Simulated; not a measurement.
# Atoms in CuF

CuF, hexagonal, space group P6₃/mmc (No. 194), a = 3.534 Å and c = 5.532 Å. The picture shows the structure after relaxing cell and atoms with PBE.

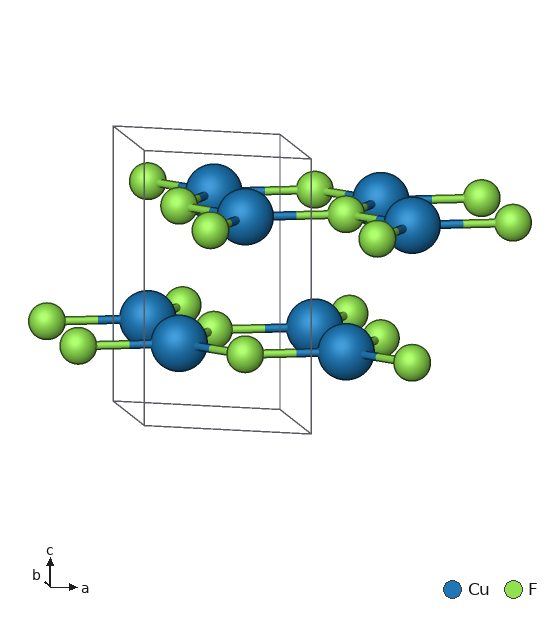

The frame is the conventional cell. Atoms beyond the cell are drawn where they complete the neighbours of those inside.

Each Cu has three F neighbours, 2.04 Å away, in a flat triangle. Each F is bound to three Cu. The bonds drawn link the atoms into layers; none run from one layer to the next.

With 2 formula units in a cell of 59.8 Å³ the density is 4.58 g/cm³. The structure was constructed for the calculation and doesn't come from an experiment.

The run (cell relaxation, PBE, CuF, 4 atoms, k-mesh 12×12×8, cutoff 420 eV) took 20 s on 4 threads of Arm Neoverse V2, shared host.
